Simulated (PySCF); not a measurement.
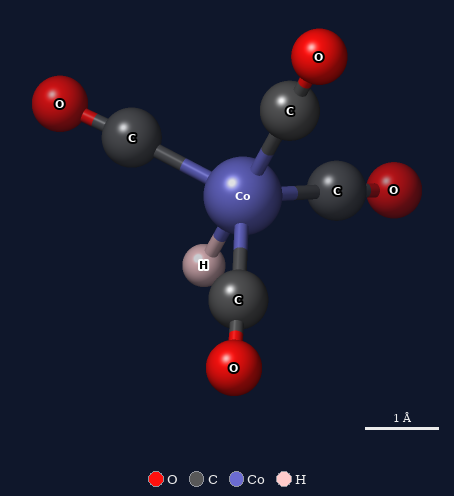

**Figure 1.** The structure (ball-and-stick view, seen at a tilt). Sticks mark near contacts.

Run report: C4HCoO4, NMR shielding calculation

- system: C4HCoO4 (HCo(CO)4)
- method: GIAO WP04/pcSseg-2 NMR shielding, non-relativistic, IEF-PCM chloroform (PySCF 2.14.0)

The geometry comes from this level: PBE0-D3(BJ)/def2-TZVP. Figures and captions count atoms from 1; the log counts them from 0 in places.

### Input file
```
{"job": {"kind": "nmr", "xc": "WP04", "basis": "pcSseg-2", "pop": false, "solvent": "chloroform"}, "charge": 0, "multiplicity": 1}
O     -0.398849     2.718217    -0.704261
C     -0.238387     1.633196    -0.421912
Co     0.017929    -0.084099     0.020233
C      0.879037     0.150575     1.563418
O      1.430911     0.239833     2.551283
C     -1.683598    -0.612429     0.099797
O     -2.747544    -1.001841     0.165578
C      0.971472    -0.593687    -1.397767
O      1.580464    -0.975063    -2.276267
H      0.237752    -1.495894     0.378714
```

The first line tells a small driver script what to run in PySCF; the rest is the geometry in Å.

Hardware: 1 CPU thread, shared host.

Launch command:
```bash
OMP_NUM_THREADS=1 python <driver script> task.json out
```

### The program's output
```
coarse grid: 51472 points
cycle   1  E = -1836.3657119483  dE =  1.857e+01  |g| = 8.733e+00  |ddm| = 3.484e+00
cycle   2  E = -1652.6175742294  dE =  1.837e+02  |g| = 4.251e+01  |ddm| = 2.841e+01
cycle   3  E = -1754.6981188250  dE = -1.021e+02  |g| = 2.831e+01  |ddm| = 2.146e+01
cycle   4  E = -1803.8929014757  dE = -4.919e+01  |g| = 2.135e+01  |ddm| = 1.300e+01
cycle   5  E = -1814.3052223417  dE = -1.041e+01  |g| = 1.800e+01  |ddm| = 3.721e+00
cycle   6  E = -1822.9332693790  dE = -8.628e+00  |g| = 1.459e+01  |ddm| = 4.589e+00
cycle   7  E = -1826.5447528034  dE = -3.611e+00  |g| = 1.259e+01  |ddm| = 3.993e+00
cycle   8  E = -1829.4398532003  dE = -2.895e+00  |g| = 1.123e+01  |ddm| = 4.116e+00
cycle   9  E = -1847.4009587994  dE = -1.796e+01  |g| = 8.070e+00  |ddm| = 3.758e+00
cycle  10  E = -1817.8207195581  dE =  2.958e+01  |g| = 1.387e+01  |ddm| = 6.432e+00
cycle  11  E = -1853.7989557214  dE = -3.598e+01  |g| = 1.984e+00  |ddm| = 5.789e+00
cycle  12  E = -1850.2454127618  dE =  3.554e+00  |g| = 6.019e+00  |ddm| = 2.351e+00
cycle  13  E = -1854.5202006813  dE = -4.275e+00  |g| = 6.423e-01  |ddm| = 1.430e+00
cycle  14  E = -1854.4610362892  dE =  5.916e-02  |g| = 9.699e-01  |ddm| = 4.882e-01
cycle  15  E = -1854.5909768154  dE = -1.299e-01  |g| = 1.285e-01  |ddm| = 2.971e-01
cycle  16  E = -1854.5927367273  dE = -1.760e-03  |g| = 5.237e-02  |ddm| = 6.521e-02
cycle  17  E = -1854.5928826149  dE = -1.459e-04  |g| = 3.775e-02  |ddm| = 4.616e-02
cycle  18  E = -1854.5932020201  dE = -3.194e-04  |g| = 1.052e-02  |ddm| = 2.500e-02
cycle  19  E = -1854.5932158552  dE = -1.384e-05  |g| = 3.469e-03  |ddm| = 4.512e-03
cycle  20  E = -1854.5932175406  dE = -1.685e-06  |g| = 7.457e-04  |ddm| = 1.220e-03
final grid: 108328 points
cycle  21  E = -1854.5932469472  dE =  6.334e-07  |g| = 3.017e-03  |ddm| = 4.596e-03
cycle  22  E = -1854.5932015400  dE =  4.541e-05  |g| = 2.226e-02  |ddm| = 5.329e-03
cycle  23  E = -1854.5932460929  dE = -4.455e-05  |g| = 3.556e-03  |ddm| = 5.275e-03
cycle  24  E = -1854.5932478962  dE = -1.803e-06  |g| = 1.087e-04  |ddm| = 1.069e-03
cycle  25  E = -1854.5932478977  dE = -1.539e-09  |g| = 3.173e-05  |ddm| = 7.317e-05
cycle  26  E = -1854.5932478978  dE = -1.532e-10  |g| = 1.738e-05  |ddm| = 2.274e-05
```

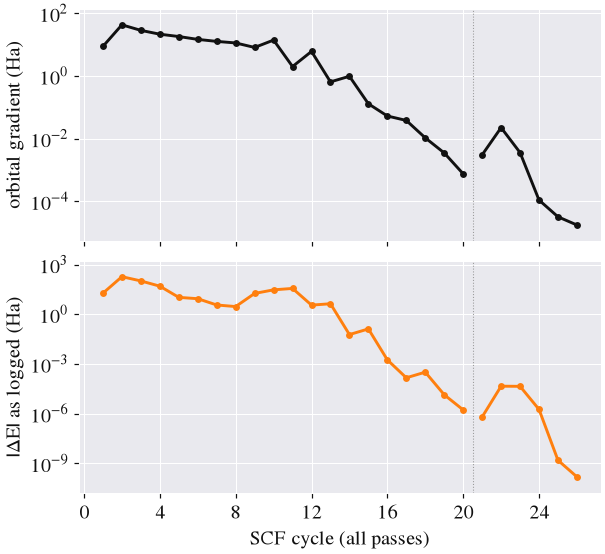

**Figure 2.** Convergence of the self-consistent field: orbital gradient and size of the energy change against the SCF cycle. The dotted line marks the change from a coarse to the final integration grid. The first 20 cycles use a coarse grid, the final grid takes over at cycle 21, and the field converges after 26 cycles in all.

```
converged SCF energy = -1854.5932478978

GIAO shielding tensors (ppm)
atom      isotropic    diamagn.    paramagn.     s11        s22        s33       span
  0 O     -111.006     394.412    -505.418   -318.518   -317.772    303.272    621.789
  1 C      -64.921     259.829    -324.750   -213.802   -213.753    232.792    446.594
  2 Co   -2381.637    2167.210   -4548.847  -2415.214  -2366.816  -2362.881     52.333
  3 C      -45.982     259.799    -305.782   -210.347   -187.367    259.767    470.114
  4 O      -66.306     395.030    -461.336   -322.441   -244.844    368.367    690.808
  5 C      -45.774     259.804    -305.578   -210.177   -187.204    260.059    470.236
  6 O      -66.062     395.042    -461.104   -322.031   -245.080    368.923    690.954
  7 C      -45.903     259.785    -305.689   -210.226   -187.207    259.722    469.948
  8 O      -66.224     395.018    -461.242   -322.213   -244.699    368.238    690.451
  9 H       38.807      29.342       9.465     25.630     45.389     45.403     19.774
```

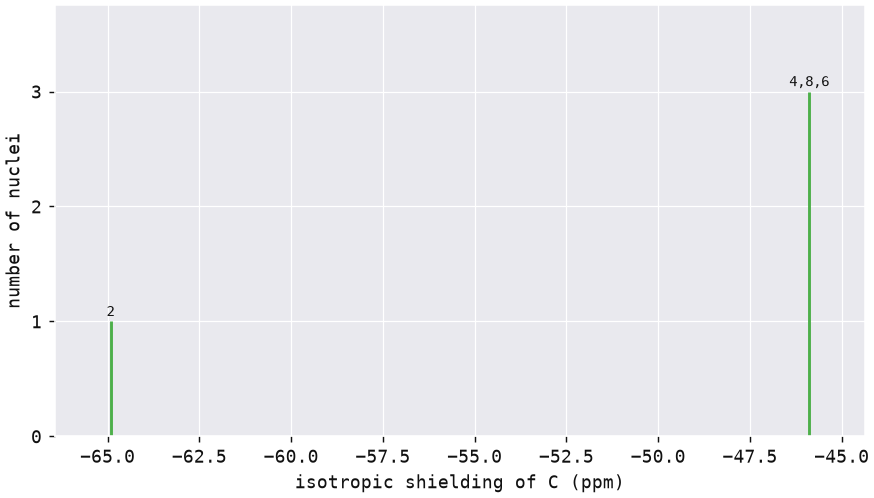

**Figure 3.** Isotropic shieldings of the carbon nuclei in this fixed geometry, labelled by atom number; shielding grows to the right, so chemical shift grows to the left. The least shielded is C2 (−64.9 ppm), the most shielded C6 (−45.8 ppm).

### Results in brief

```csv
quantity,value
outcome,converged
total energy,−1854.593248 hartree
HOMO,−8.53 eV
LUMO,−3.39 eV
dipole moment,0.30 D
"isotropic shielding, O",−111.0 to −66.1 ppm
"isotropic shielding, C",−64.9 to −45.8 ppm
"isotropic shielding, Co",−2381.6 ppm
"isotropic shielding, H",38.8 ppm
wall time,60 s
peak memory,1.9 GiB
```

Hardware: one thread of AMD EPYC 9R45. The machine was shared with other jobs.
